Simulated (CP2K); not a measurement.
# BNH4 (SMILES BN) at AM1

Aim: the vertical ionisation energy of BNH4 at AM1, from 2 runs. 

The results are computed with CP2K 2026.2.

4 further runs of the same task are left out: 2 that didn't finish, 2 set aside as unsound or not needed.

### 1 The structure to begin with

BNH4: 6 atoms, total charge 0, spin state singlet. SMILES: `BN`. The shape is that of a PBE0-D4/def2-TZVP optimisation.

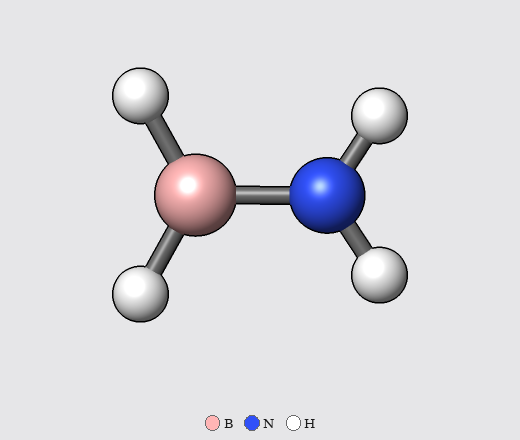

The structure, seen from a chosen angle (boron pink, nitrogen blue, hydrogen white).

### 2 A single-point energy at AM1

molecule.xyz

```xyz
6

B     -0.128200    -0.679600    -0.025600
N      0.146100     0.677400     0.010800
H      0.225800    -1.368000     0.887500
H     -0.712000    -1.128700    -0.969200
H     -0.121600     1.313700    -0.720800
H      0.632000     1.121400     0.771300
```

calc.inp

```
&FORCE_EVAL
   METHOD QS
   &DFT
      &QS
         METHOD AM1
         EPS_DEFAULT 1.0E-10
         &SE
            &COULOMB
               CUTOFF [angstrom] 50
               RC_RANGE [angstrom] 0
            &END COULOMB
            &EXCHANGE
               CUTOFF [angstrom] 50
               RC_RANGE [angstrom] 0
            &END EXCHANGE
         &END SE
      &END QS
      # no periodic images
      &POISSON
         PERIODIC NONE
         POISSON_SOLVER ANALYTIC
      &END POISSON
      &SCF
         SCF_GUESS ATOMIC
         EPS_SCF 1.0E-07
         MAX_SCF 100
         &DIAGONALIZATION
            ALGORITHM STANDARD
         &END DIAGONALIZATION
         &MIXING
            METHOD DIRECT_P_MIXING
            ALPHA 0.4
         &END MIXING
      &END SCF
      &PRINT
         &MOMENTS
            PERIODIC F
            REFERENCE COM
            MAX_MOMENT 1
         &END MOMENTS
         &MO ON
            ENERGIES T
            OCCUPATION_NUMBERS T
            NDIGITS 6
            &EACH
               QS_SCF 0
            &END EACH
            ADD_LAST NUMERIC
         &END MO
         &HIRSHFELD OFF
         &END HIRSHFELD
      &END PRINT
   &END DFT
   &SUBSYS
      # vacuum box
      &CELL
         ABC 13.3 14.7 13.9
         PERIODIC NONE
      &END CELL
      &TOPOLOGY
         COORD_FILE_NAME molecule.xyz
         COORD_FILE_FORMAT XYZ
         &CENTER_COORDINATES
         &END CENTER_COORDINATES
      &END TOPOLOGY
   &END SUBSYS
&END FORCE_EVAL

&GLOBAL
   PROJECT_NAME calc
   RUN_TYPE ENERGY
   PRINT_LEVEL MEDIUM
&END GLOBAL
```

Launch:

```sh
$ OMP_NUM_THREADS=1 cp2k.psmp -i calc.inp > calc.out 2>&1
```

Log:

```text
CP2K| version string:                                       CP2K version 2026.2
[...]
 GLOBAL| Method name                                                        CP2K
[...]
 GLOBAL| Run type                                                         ENERGY
[...]
                             - Atoms:                                          6
[...]
                             - Spherical basis functions:                     12
[...]
 Number of electrons:                                                         12
[...]
     1 P_Mix/Diag. 0.40E+00    0.0     0.61008480        -8.5466476629 -8.55E+00
[...]
    16 DIIS/Diag.  0.78E-07    0.0     0.00000004       -12.2235152431  3.38E-14
  *** SCF run converged in    16 steps ***
  Core-core repulsion energy [eV]:                            414.03241296469713
  Core Hamiltonian energy [eV]:                              -515.12472010870658
  Two-electron integral energy [eV]:                         -463.05291642552544
  Electronic energy [eV]:                                    -746.65117832146927
  Total energy [eV]:                                         -332.61876535677220
  Atomic reference energy [eV]:                               331.53279339016132
  Heat of formation [kcal/mol]:                               -25.04311046429248
[...]
 SE_DIPOLE| Moment [Debye]         -0.32574965      -1.61316950      -0.04320551
 SE_DIPOLE| Derivative [a.u.]       0.00000000       0.00000000       0.00000000
 ENERGY| Total FORCE_EVAL ( QS ) energy [hartree]            -12.223515243111430
[...]
```

It took 0.26 s on 1 thread of Arm Neoverse V1, shared host.

### 3 The doublet cation at the same level

molecule.xyz is that of step 2.

job.inp

```
&GLOBAL
 PROJECT job
 RUN_TYPE ENERGY
 PRINT_LEVEL MEDIUM
&END GLOBAL
&FORCE_EVAL
 METHOD Quickstep
 &DFT
  CHARGE 1
  MULTIPLICITY 2
  UKS T
  &QS
   METHOD AM1
   EPS_DEFAULT 1.0E-10
   &SE
    &COULOMB
     CUTOFF [angstrom] 50
     RC_RANGE [angstrom] 0
    &END COULOMB
    &EXCHANGE
     CUTOFF [angstrom] 50
     RC_RANGE [angstrom] 0
    &END EXCHANGE
   &END SE
  &END QS
  &POISSON
   PERIODIC NONE
   POISSON_SOLVER ANALYTIC
  &END POISSON
  &SCF
   SCF_GUESS ATOMIC
   EPS_SCF 1.0E-07
   MAX_SCF 100
   &DIAGONALIZATION
    ALGORITHM STANDARD
   &END DIAGONALIZATION
   &MIXING
    METHOD DIRECT_P_MIXING
    ALPHA 0.4
   &END MIXING
  &END SCF
  &PRINT
   &MOMENTS
    PERIODIC F
    REFERENCE COM
    MAX_MOMENT 1
   &END MOMENTS
   &MO ON
    ENERGIES T
    OCCUPATION_NUMBERS T
    NDIGITS 6
    &EACH
     QS_SCF 0
    &END EACH
    ADD_LAST NUMERIC
   &END MO
   &HIRSHFELD OFF
   &END HIRSHFELD
  &END PRINT
 &END DFT
 &SUBSYS
  &CELL
   ABC [angstrom] 13.3 14.7 13.9
   PERIODIC NONE
  &END CELL
  &TOPOLOGY
   COORD_FILE_NAME molecule.xyz
   COORD_FILE_FORMAT XYZ
   &CENTER_COORDINATES
   &END CENTER_COORDINATES
  &END TOPOLOGY
 &END SUBSYS
&END FORCE_EVAL
```

Launch:

```sh
$ OMP_NUM_THREADS=1 cp2k.psmp -i job.inp > job.out 2>&1
```

Log:

```text
CP2K| version string:                                       CP2K version 2026.2
[...]
 GLOBAL| Method name                                                        CP2K
[...]
 GLOBAL| Run type                                                         ENERGY
[...]
                             - Atoms:                                          6
[...]
                             - Spherical basis functions:                     12
[...]
 Number of electrons:                                                          6
[...]
     1 P_Mix/Diag. 0.40E+00    0.0     0.33049618        -8.1495464614 -8.15E+00
[...]
    41 DIIS/Diag.  0.70E-07    0.0     0.00000010       -11.8302523340 -6.75E-14
  *** SCF run converged in    41 steps ***
  Core-core repulsion energy [eV]:                            414.03241296469713
  Core Hamiltonian energy [eV]:                              -500.59880631392650
  Two-electron integral energy [eV]:                         -470.70228806420329
  Electronic energy [eV]:                                    -735.94995034602812
  Total energy [eV]:                                         -321.91753738133099
  Atomic reference energy [eV]:                               331.53279339016132
  Heat of formation [kcal/mol]:                               221.73308867545666
[...]
 SE_DIPOLE| Moment [Debye]          0.40890117       2.02229709       0.05419030
 SE_DIPOLE| Derivative [a.u.]       0.00000000       0.00000000       0.00000000
 ENERGY| Total FORCE_EVAL ( QS ) energy [hartree]            -11.830252334034396
[...]
```

Run time: 0.3 s. Hardware: 1 thread of Arm Neoverse V1, shared host.

### 4 What came out

At AM1:

```
                                          quantity           value
                        singlet BNH4: total energy    -12.22352 Eh
                       singlet BNH4: dipole moment          1.65 D
                         singlet BNH4: HOMO energy       -10.91 eV
                   singlet BNH4: heat of formation  -25.0 kcal/mol
                      doublet cation: total energy    -11.83025 Eh
doublet cation: HOMO energy (highest over α and β)       -17.82 eV
                 doublet cation: heat of formation  221.7 kcal/mol
vertical ionisation energy (to the doublet cation)       10.701 eV
```

**Reading.** Removing an electron at fixed nuclei costs 10.70 eV (247 kcal/mol).
